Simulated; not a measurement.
# Cl2HInO: molecular dynamics, part 2 of 2

Purpose: to follow the molecule's vibrations and see whether its bonds hold. The start is relaxed first. Runs: 40 steps of 2 fs under a Nosé-Hoover thermostat at 200 K; 150 steps of 0.25 fs at constant energy, with velocities drawn for 1000 K.

RKS BHLYP-D4/def2-SVP. Earlier steps stand in the parts before.

## (5) Snapshots as a file

Extended XYZ, with forces in eV/Å:

```xyz
5
time_fs=10.0 T=121 dE=0.0350
In   -0.098   -0.128   -0.096    0.711   -0.050    0.142
Cl    0.093   -0.062    2.233   -0.027   -0.033   -0.131
O     1.501   -0.375   -1.229    0.407   -0.224    0.179
H     2.353   -0.662   -0.864   -0.855    0.281   -0.064
Cl   -2.143    0.223   -1.083   -0.235    0.025   -0.127
5
time_fs=20.0 T=130 dE=0.0329
In   -0.101   -0.142   -0.096    0.545    0.101    0.245
Cl    0.097   -0.048    2.236   -0.029   -0.073   -0.210
O     1.500   -0.331   -1.236   -0.970    0.283   -0.338
H     2.246   -0.718   -0.815    0.810   -0.341    0.458
Cl   -2.134    0.235   -1.084   -0.356    0.029   -0.155
5
time_fs=30.0 T=75 dE=0.0512
In   -0.099   -0.155   -0.094   -0.071    0.323    0.296
Cl    0.099   -0.035    2.234   -0.022   -0.107   -0.177
O     1.488   -0.294   -1.239    0.429   -0.477    0.390
H     2.190   -0.723   -0.733   -0.069    0.272   -0.429
Cl   -2.135    0.248   -1.089   -0.267   -0.012   -0.081
5
time_fs=40.0 T=120 dE=0.0355
In   -0.098   -0.166   -0.090   -0.134    0.322    0.143
Cl    0.101   -0.026    2.227   -0.028   -0.107   -0.024
O     1.484   -0.274   -1.232    0.694   -0.414    0.062
H     2.289   -0.631   -0.831   -0.526    0.281   -0.209
Cl   -2.142    0.261   -1.097   -0.006   -0.082    0.028
5
time_fs=50.0 T=62 dE=0.0633
In   -0.098   -0.174   -0.084    0.056    0.351   -0.266
Cl    0.102   -0.019    2.220   -0.023   -0.102    0.147
O     1.492   -0.266   -1.234   -1.143    0.154   -0.623
H     2.349   -0.470   -0.919    0.880   -0.246    0.617
Cl   -2.150    0.272   -1.103    0.230   -0.157    0.124
5
time_fs=60.0 T=98 dE=0.0485
In   -0.097   -0.179   -0.081   -0.135    0.430   -0.526
Cl    0.103   -0.015    2.216   -0.001   -0.102    0.238
O     1.491   -0.263   -1.251    0.627   -0.160    0.508
H     2.341   -0.318   -0.781   -0.774    0.025   -0.399
Cl   -2.152    0.279   -1.107    0.283   -0.193    0.178
5
time_fs=70.0 T=37 dE=0.0710
In   -0.098   -0.181   -0.082   -0.384    0.415   -0.488
Cl    0.104   -0.013    2.219    0.013   -0.103    0.167
O     1.487   -0.267   -1.259    0.092   -0.040    0.554
H     2.252   -0.180   -0.682    0.100   -0.091   -0.389
Cl   -2.147    0.281   -1.106    0.178   -0.182    0.155
5
time_fs=80.0 T=101 dE=0.0523
In   -0.101   -0.179   -0.086    0.004    0.400   -0.040
Cl    0.104   -0.014    2.225   -0.021   -0.110    0.016
O     1.483   -0.274   -1.244   -0.770   -0.220   -0.461
H     2.307   -0.111   -0.821    0.799    0.077    0.446
Cl   -2.136    0.278   -1.101   -0.013   -0.148    0.039
```

On run 1: Against a set 200 K the second half averages 79 K with a spread of 24 K; 11 meV/atom has gone into potential energy, and a thermostat that acts over some 100 fs has not made it up in 80 fs. The conserved energy strays from its start by at most 1.35 meV/atom, 17 % of the mean kinetic energy, which is poor: the step of 2 fs is too long for the fastest motion. No bond forms or breaks.

## (6) Run 2

150 steps of 0.25 fs at constant energy, with velocities drawn for 1000 K, from the relaxed start.

The input, input.yaml:

```yaml
crystal:
  periodic: [false, false, false]
  atoms:
    - { symbol: In, position_ang: [-0.090204, -0.114703, -0.094546] }
    - { symbol: Cl, position_ang: [0.089578, -0.076876, 2.226089] }
    - { symbol: O, position_ang: [1.487952, -0.419691, -1.225978] }
    - { symbol: H, position_ang: [2.304258, -0.551574, -0.745875] }
    - { symbol: Cl, position_ang: [-2.158084, 0.210943, -1.084591] }
basis:
  gaussian: { orbitals: def2-SVP }
hamiltonian:
  xc: { name: BHLYP }
  dispersion: d4
md:
  timestep: 0.25
  n_steps: 150
  ensemble: nve
  temperature: 1000.0
  initial_velocities: maxwell_boltzmann
  seed: 46448
```

Started as:

```console
dft run input.yaml --threads 1 --pin off --max-ram 2048MiB --backend cpu --events-out ev --progress --plain --runs-dir out
```

Standard output, cut to the lines that bear on the results:

```text
Warning: RAYON_NUM_THREADS=1 ignored (pool sized by the plan → 1); use --threads N
[...]
Functional definition: BHLYP
[...]
897 factors; integrals over basis functions are off by at most 2.2e-4 eV
[...]
mean field -32272.67958984 eV, -1185.9990997188 hartree, gradient 3.2e-5 eV, S^2 0.000000; 0 other end points of the search recorded, 0 dependent functions left out
[...]
reference -32272.67975546 eV, -1185.9991058050 hartree; 32, 32 occupied and 49, 49 virtual orbitals, 897 factors
md step     0: t =     0.00 fs  T =  1000.0 K  F+E_penalty+E_count = -32272.87767105 eV  E_kin = 0.387780 eV  conserved = -32272.48989106 eV  (26 SCF iters)
[...]
md step    19: t =     4.75 fs  T =   873.5 K  F+E_penalty+E_count = -32272.82860958 eV  E_kin = 0.338732 eV  conserved = -32272.48987789 eV  (27 SCF iters)
[...]
md step    38: t =     9.50 fs  T =   623.4 K  F+E_penalty+E_count = -32272.73152994 eV  E_kin = 0.241734 eV  conserved = -32272.48979561 eV  (24 SCF iters)
[...]
md step    57: t =    14.25 fs  T =   505.4 K  F+E_penalty+E_count = -32272.68575464 eV  E_kin = 0.195998 eV  conserved = -32272.48975659 eV  (23 SCF iters)
[...]
md step    74: t =    18.50 fs  T =   504.3 K  F+E_penalty+E_count = -32272.68531552 eV  E_kin = 0.195561 eV  conserved = -32272.48975440 eV  (24 SCF iters)
md step    75: t =    18.75 fs  T =   501.1 K  F+E_penalty+E_count = -32272.68406506 eV  E_kin = 0.194325 eV  conserved = -32272.48974009 eV  (24 SCF iters)
```

## (7) The output, continued: dynamics from the start

The log, continued, cut to the lines that bear on the results:

```text
md step    76: t =    19.00 fs  T =   500.4 K  F+E_penalty+E_count = -32272.68379381 eV  E_kin = 0.194061 eV  conserved = -32272.48973233 eV  (24 SCF iters)
[...]
md step    94: t =    23.50 fs  T =   562.4 K  F+E_penalty+E_count = -32272.70782759 eV  E_kin = 0.218102 eV  conserved = -32272.48972549 eV  (23 SCF iters)
[...]
md step   112: t =    28.00 fs  T =   610.1 K  F+E_penalty+E_count = -32272.72635356 eV  E_kin = 0.236599 eV  conserved = -32272.48975491 eV  (27 SCF iters)
[...]
md step   130: t =    32.50 fs  T =   609.5 K  F+E_penalty+E_count = -32272.72614477 eV  E_kin = 0.236343 eV  conserved = -32272.48980191 eV  (23 SCF iters)
[...]
md step   148: t =    37.00 fs  T =   532.0 K  F+E_penalty+E_count = -32272.69610318 eV  E_kin = 0.206288 eV  conserved = -32272.48981561 eV  (23 SCF iters)
[...]
md step   149: t =    37.25 fs  T =   533.9 K  F+E_penalty+E_count = -32272.69689160 eV  E_kin = 0.207053 eV  conserved = -32272.48983882 eV  (23 SCF iters)
[...]
md step   150: t =    37.50 fs  T =   534.3 K  F+E_penalty+E_count = -32272.69706665 eV  E_kin = 0.207209 eV  conserved = -32272.48985734 eV  (27 SCF iters)
Total energy: -32272.69723231 eV, -1185.9997480674 hartree
Atom 0 at    -0.095424    -0.032142    -0.056512 Å, force    -1.643188     0.023429     0.904940 eV/Å
Atom 1 at     0.170264    -0.176435     2.251310 Å, force    -0.074985     0.161790    -0.025333 eV/Å
Atom 2 at     1.280564    -0.555034    -1.241849 Å, force     1.778190    -0.606561    -1.227035 eV/Å
Atom 3 at     2.089027    -0.982062    -0.952301 Å, force    -0.240973     0.233281     0.029392 eV/Å
Atom 4 at    -2.122147     0.116420    -1.219967 Å, force     0.180956     0.188061     0.318036 eV/Å
Dipole moment:     0.391422     0.047267     0.141761 e Å
```

Wall time 10 min (1 thread of Arm Neoverse V1, shared host); peak memory 0.17 GiB.

## (8) Frames and traces

One step in 8; energies are changes from step 0:

```tsv
time (fs)	T (K)	potential energy change (meV/atom)	total energy change (meV/atom)
0.0	1000	0.0	0.00
2.0	930	5.5	0.03
4.0	902	7.6	0.01
6.0	779	17.2	0.03
8.0	703	23.0	0.01
10.0	590	31.8	0.03
12.0	547	35.2	0.02
14.0	514	37.7	0.02
16.0	515	37.6	0.02
18.0	516	37.6	0.02
20.0	525	36.9	0.02
22.0	573	33.1	0.01
24.0	577	32.8	0.03
26.0	618	29.6	0.01
28.0	610	30.3	0.03
30.0	648	27.3	0.00
32.0	601	31.0	0.03
34.0	605	30.6	0.01
36.0	527	36.7	0.03
37.5	534	36.1	0.01
```

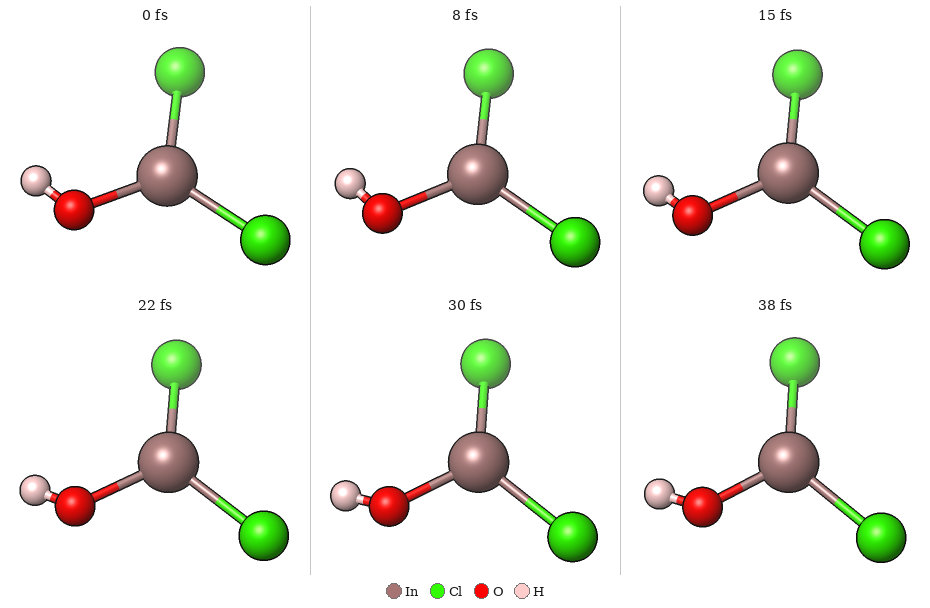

Six frames of the run, seen from a chosen angle. Sticks join atoms within a bonding distance in each frame.

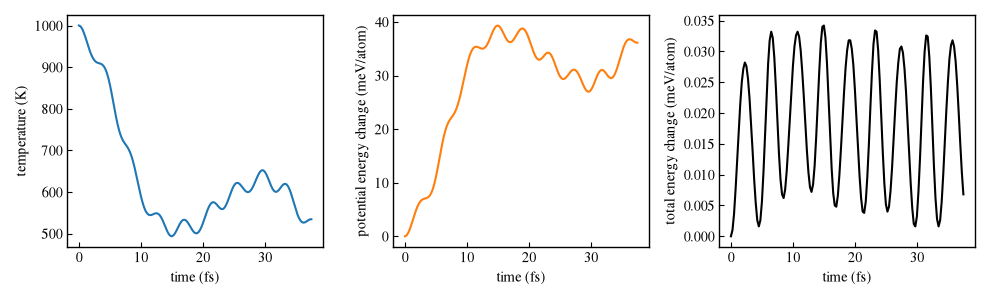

Time series of the run, each on its own scale.

## (9) Snapshots as a file

Extended XYZ, with forces in eV/Å:

```xyz
5
time_fs=4.8 T=874 dE=0.0491
In   -0.092   -0.102   -0.077    0.285   -0.153   -1.222
Cl    0.098   -0.090    2.208    0.050    0.019    0.507
O     1.497   -0.447   -1.265   -0.837    0.186    0.665
H     2.238   -0.638   -0.696    0.327   -0.055   -0.074
Cl   -2.162    0.198   -1.108    0.175    0.003    0.123
5
time_fs=9.5 T=623 dE=0.1461
In   -0.094   -0.090   -0.061    0.401   -0.267   -2.191
Cl    0.107   -0.104    2.193    0.096    0.028    1.006
O     1.497   -0.471   -1.295   -0.442    0.015    1.762
H     2.206   -0.732   -0.678   -0.386    0.215   -0.815
Cl   -2.164    0.186   -1.130    0.331    0.009    0.236
5
time_fs=14.0 T=514 dE=0.1886
In   -0.095   -0.079   -0.050    0.451   -0.376   -2.736
Cl    0.116   -0.116    2.184    0.120    0.033    1.352
O     1.487   -0.493   -1.306   -1.900    0.622    0.704
H     2.181   -0.806   -0.750    0.868   -0.300    0.356
Cl   -2.165    0.174   -1.150    0.462    0.020    0.324
5
time_fs=18.8 T=501 dE=0.1936
In   -0.095   -0.068   -0.044    0.408   -0.486   -2.781
Cl    0.126   -0.129    2.183    0.115    0.043    1.489
O     1.458   -0.510   -1.303   -0.015   -0.193    1.485
H     2.228   -0.900   -0.834   -1.054    0.594   -0.579
Cl   -2.163    0.161   -1.169    0.546    0.042    0.386
5
time_fs=23.5 T=562 dE=0.1698
In   -0.095   -0.057   -0.042    0.165   -0.528   -2.352
Cl    0.137   -0.142    2.191    0.086    0.062    1.325
O     1.420   -0.525   -1.286   -1.844    0.888   -0.094
H     2.190   -0.937   -0.957    1.013   -0.494    0.700
Cl   -2.157    0.149   -1.185    0.579    0.072    0.420
5
time_fs=28.0 T=610 dE=0.1513
In   -0.094   -0.049   -0.045   -0.348   -0.438   -1.445
Cl    0.147   -0.154    2.206    0.038    0.089    0.969
O     1.371   -0.534   -1.266    0.887   -0.404    0.061
H     2.197   -0.985   -1.004   -1.097    0.646   -0.004
Cl   -2.148    0.138   -1.199    0.521    0.107    0.419
5
time_fs=32.8 T=614 dE=0.1496
In   -0.094   -0.040   -0.051   -1.048   -0.222   -0.261
Cl    0.159   -0.165    2.227   -0.020    0.125    0.470
O     1.323   -0.545   -1.248   -0.056    0.268   -1.075
H     2.120   -0.980   -1.012    0.733   -0.318    0.479
Cl   -2.136    0.127   -1.211    0.390    0.147    0.388
5
time_fs=37.5 T=534 dE=0.1806
In   -0.095   -0.032   -0.057   -1.643    0.023    0.905
Cl    0.170   -0.176    2.251   -0.075    0.162   -0.025
O     1.281   -0.555   -1.242    1.778   -0.607   -1.227
H     2.089   -0.982   -0.952   -0.241    0.233    0.029
Cl   -2.122    0.116   -1.220    0.181    0.188    0.318
```

On run 2: The temperature starts at 1000 K and averages 584 K in the second half, where it ranges from 500 to 652 K. About half is expected from a start at a minimum: kinetic energy passes into potential energy until both shares match. The total energy strays from its start by at most 0.03 meV/atom, under 0.1 % of the mean kinetic energy, so a step of 0.25 fs is short enough over this time. No bond forms or breaks.

## (10) What came out

This closing draws on all 2 parts.

| quantity | value |
| --- | --- |
| relaxation of the start | 9 moves, 0.370 eV lower |
| run 1: length | 40 steps of 2 fs |
| run 1: temperature, first and last step | 200 and 101 K |
| run 1: temperature, second half | mean 79 K, from 31 to 120 K |
| run 1: potential energy, second half | +11 meV/atom from this run's first step |
| run 1: largest change of the conserved energy | 1.35 meV/atom |
| run 1: bonds formed or broken | 0 |
| run 2: length | 150 steps of 0.25 fs |
| run 2: temperature, first and last step | 1000 and 534 K |
| run 2: temperature, second half | mean 584 K, from 500 to 652 K |
| run 2: potential energy, second half | +32 meV/atom from this run's first step |
| run 2: largest change of the total energy | 0.03 meV/atom |
| run 2: bonds formed or broken | 0 |

**Reading.** Mean temperatures of the second halves: 79 K, 584 K. No bond formed or broke in any run. Averages from a run of 38 fs with 5 atoms are rough. The nuclei move classically, without zero-point motion, which matters most for hydrogen.
